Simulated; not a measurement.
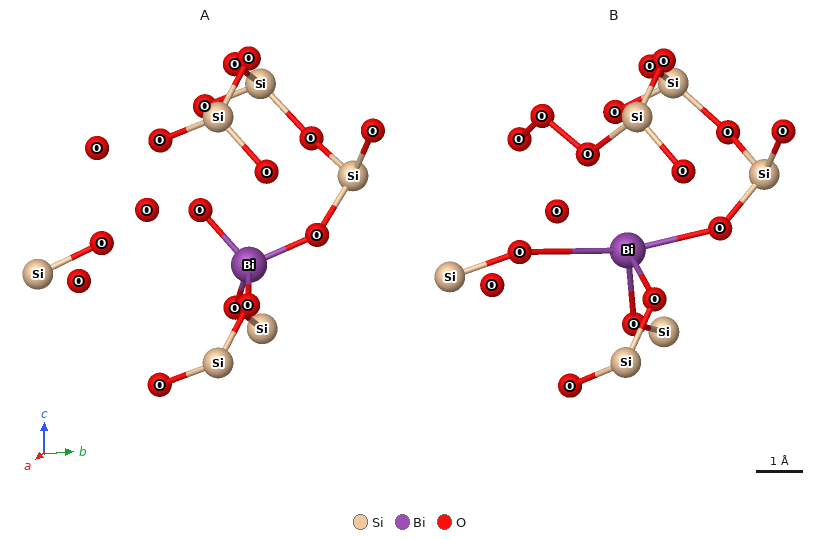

Two geometries of a defect cell of composition Si$_{22}$BiO$_{48}$ (cell charge +1), drawn at one scale. One is the start of a relaxation, the other its converged end. The picture is a ball-and-stick view of the atoms within 4.2 Å of the atom that moves most (axes of the cell of the calculation (origin shifted)), seen slightly off an axis.

Level of theory: DFT, PBEsol, PAW, plane waves. Set-up: plane-wave cutoff 420 eV; k-point mesh 1 × 1 × 1; mesh shifted by (0.25, 0.25, 0.25); collinear spin; atoms relaxed in a fixed cell; force threshold 0.03 eV/Å; at most 80 steps.

**Which one is relaxed?**

Structure B is the relaxed one. Over 38 geometry steps the energy falls by 19.343 eV per cell of the calculation. The largest force component goes from 21 to 0.02 eV/Å. The largest move is that of an O atom, 2.89 Å along [1 −2 3]. By element the largest moves are O 2.89 Å, Bi 0.74 Å, Si 0.24 Å. The cell doesn't change. Near-neighbour distances that change, for instance: Bi–O 1.606 → 3.789 Å, O–O 2.662 → 1.364 Å, Bi–O 3.566 → 2.727 Å, Bi–O 1.592 → 2.061 Å. New bonds form, among them: O–O (2.66 → 1.36 Å), O–O (2.66 → 1.38 Å). Bonds break, among them: Bi–O (1.61 → 3.79 Å). Bond angles that change, for instance: O–Bi–O 107.6° → 87.1°, O–Bi–O 109.9° → 91.9°, Si–O–Bi 144.9° → 127.7°. The program noted that the starting moments weren't kept. The run took 72 s on 1 × NVIDIA GB300 Max-Q with 8 threads of Arm Neoverse-V2, peak memory 2 GiB.

Limits of the set-up: the cell is charged, on a uniform background, and energies carry no finite-size correction.
